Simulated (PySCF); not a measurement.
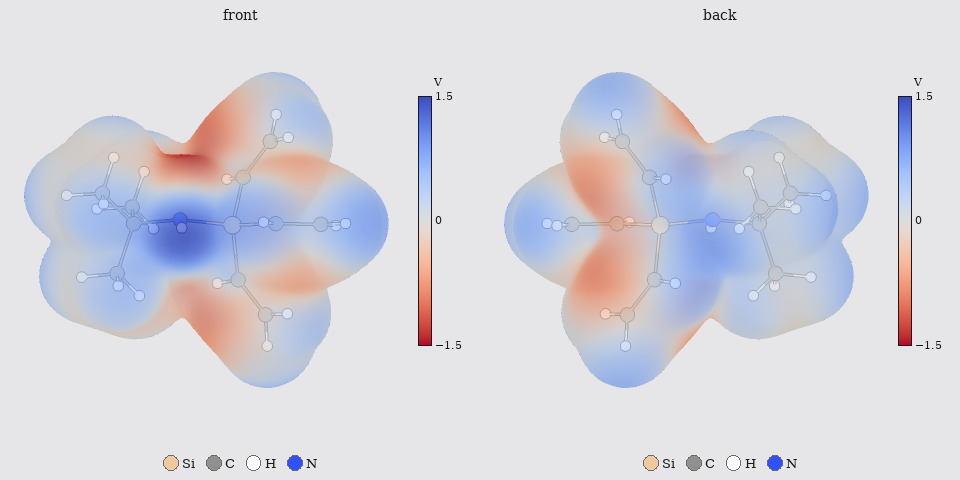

Figure. C10H19NSi (SMILES C=C[Si](C=C)(C=C)NC(C)(C)C). The molecular electrostatic potential painted on the density surface at 0.002 e/bohr³, seen from the front and from behind; red is negative and blue positive.

Geometry: PBE0-D3(BJ)/def2-SVP.

Computed with PySCF 2.14.0, PBE0/pcSseg-1, SCF density, gas phase, non-relativistic.

The calculation's input:

```
{"job": {"kind": "nmr", "xc": "PBE0", "basis": "pcSseg-1"}, "charge": 0, "multiplicity": 1}
Si     0.263500     0.550971     0.700071
C      0.329397     0.253434     2.550876
C      0.794902     1.144982     3.433759
H     -0.036082    -0.705538     2.945050
H      1.170059     2.125918     3.118814
H      0.821795     0.944011     4.510882
C      1.999679     0.816696     0.021217
C      3.131766     0.668038     0.719475
H      2.098084     1.113221    -1.033815
H      3.119037     0.382369     1.777624
H      4.120709     0.826779     0.272911
C     -0.687190     2.125746     0.319366
C     -1.467927     2.766543     1.196963
H     -0.582851     2.570175    -0.680287
H     -1.612385     2.392941     2.217008
H     -1.996127     3.692522     0.941005
N     -0.520774    -0.871669     0.073369
C     -0.725829    -1.304047    -1.304483
C      0.464176    -2.142876    -1.789083
C     -2.005012    -2.143398    -1.359272
C     -0.889739    -0.082279    -2.206108
H     -0.486408    -1.663264     0.709266
H      0.319057    -2.497390    -2.822149
H      1.392684    -1.553109    -1.749041
H      0.601212    -3.025841    -1.144375
H     -1.920911    -3.019990    -0.696077
H     -2.201155    -2.513174    -2.377675
H     -2.866402    -1.546995    -1.024270
H      0.020651     0.538467    -2.212080
H     -1.732020     0.540970    -1.871695
H     -1.077317    -0.394953    -3.243746
```

Run with:

```sh
OMP_NUM_THREADS=2 python probes_run.py task.json out
```

### Where is the surface potential most negative and most positive?

The most negative region (about −1.3 V, or −30 kcal/mol for a unit charge) lies over N17, the most positive (about +1.3 V, or +30 kcal/mol for a unit charge) over H22. N17 is a likely acceptor of a hydrogen bond.

### How polar is the molecule by this calculation?

Its dipole moment is 0.54 D.

Time and hardware: the PBE0/pcSseg-1 NMR shielding run behind this (31 atoms in its input) took 58 s of wall time on 2 threads of Intel Xeon 6975P-C, with a peak memory of 2.4 GiB. The host was shared with other jobs.
